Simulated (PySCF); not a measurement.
C7H8N (doublet)

```yaml
atoms:
  - { symbol: C, position_ang: [-2.3572, -0.8675, 0.6762] }
  - { symbol: C, position_ang: [-1.1897, -0.2297, 0.3109] }
  - { symbol: C, position_ang: [-1.1725, 1.1635, 0.0186] }
  - { symbol: C, position_ang: [-0.0046, 1.7838, -0.3453] }
  - { symbol: C, position_ang: [1.1846, 1.0718, -0.4372] }
  - { symbol: C, position_ang: [1.2085, -0.3026, -0.1562] }
  - { symbol: N, position_ang: [2.4091, -0.9889, -0.1773] }
  - { symbol: C, position_ang: [0.0359, -0.9371, 0.2076] }
  - { symbol: H, position_ang: [-2.3744, -1.9199, 0.8952] }
  - { symbol: H, position_ang: [-3.2837, -0.3288, 0.7561] }
  - { symbol: H, position_ang: [-2.0947, 1.7201, 0.0877] }
  - { symbol: H, position_ang: [-0.0015, 2.8414, -0.5679] }
  - { symbol: H, position_ang: [2.0988, 1.5703, -0.7242] }
  - { symbol: H, position_ang: [2.3448, -1.9916, -0.2497] }
  - { symbol: H, position_ang: [3.1451, -0.5796, -0.7301] }
  - { symbol: H, position_ang: [0.0437, -1.9962, 0.4241] }
```

Geometry: GFN2-xTB.

These are results of UKS B3LYP, pcH-1 on C H N, non-relativistic, mean-field spin-orbit, GIAO (PySCF), not measurements.

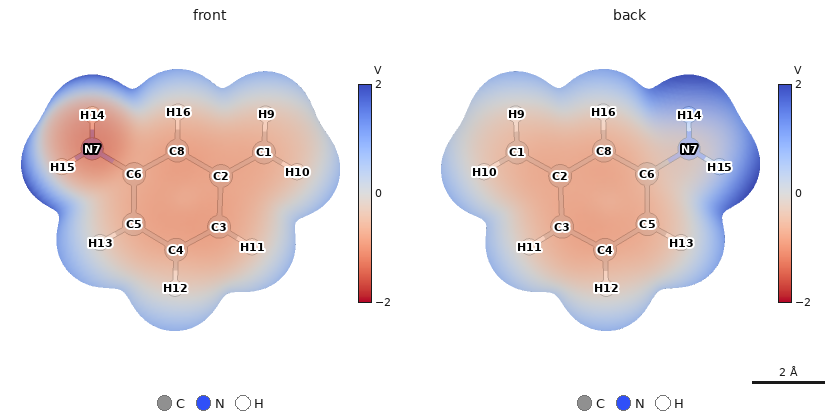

Figure 1. The molecular electrostatic potential painted on the density surface at 0.002 e/bohr³, seen from the front and from behind; the colour scale runs from red (negative) to blue (positive).

### Where is the surface potential most negative and most positive?

The most negative region (about −1.3 V) lies over N7, the most positive (about +1.9 V) over H14 and H15. N7 is a likely acceptor of a hydrogen bond.

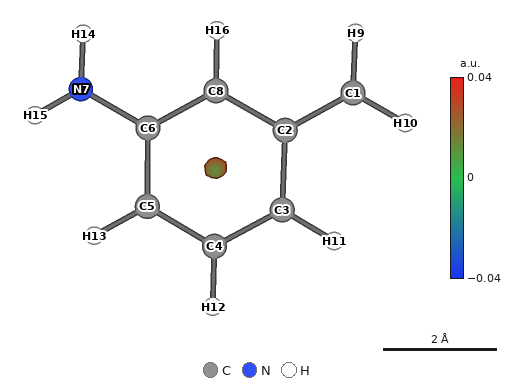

Figure 2. Non-covalent interaction (NCI) plot: the surface where the reduced density gradient is 0.6, for densities under 0.05 a.u., coloured by sign(λ₂)ρ; seen across its widest extent.

### Identify the weak interactions.

Inside the ring or cage of C2, C3, C4, C5, C6 and C8: steric crowding (red).

The PySCF run behind this (16 atoms in its input) took 1.7 min of wall time on one thread of AMD EPYC, with a peak memory of 0.97 GiB. The host was shared with other jobs, which can slow a run.
